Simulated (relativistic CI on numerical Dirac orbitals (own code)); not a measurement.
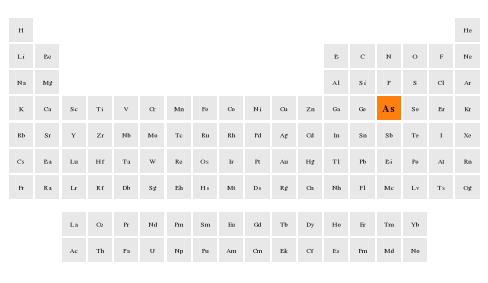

**Figure 1.** The place of arsenic in the periodic table.

**Relativistic CI calculation, with input and output: As**

System: As.
Method: Dirac-Coulomb-Breit CI, KLI orbitals optimised for each configuration, model QED (radiative potential, 1s self-energy scaled to tabulated hydrogen-like ionisation energies), numerical settings as typed (relativistic CI on numerical Dirac orbitals, in-house).

**Input file**
```
atom As  Z=33  charge=0  electrons=33
nucleus A=75  rms_radius_fm=4.0968
hamiltonian dirac-coulomb  breit=on  qed=on  c_scale=1
orbitals kli  potential=per-configuration
slater_scale 1
correlation none
mixing on
grid step=0.0125 r_max=201.2
scf mixing=0.4 start=green max_iterations=2 tolerance=2e-08 node_fill=0.05
configurations
  [Ar] 3d10 4s2 4p3
  [Ar] 3d10 4s2 4p2 4d
  [Ar] 3d10 4s2 4p2 5s
end
```

Launched within a batch (the task file carries these settings):
```bash
python <driver script> task.json out
```

The program writes its results to a structured record and prints no log; tables and figures of this report are taken from that record.

**What the run reported**

```tsv
quantity	value
outcome	not converged
hardware	1 CPU thread, shared host
```

**Diagnosis**

The input is odd on purpose: iterations. The run did not meet its convergence test, so its last values are not results. Caveats: SCF of 1s2 2s2 2p6 3s2 3p6 3d10 4s2 4p3 did not converge.
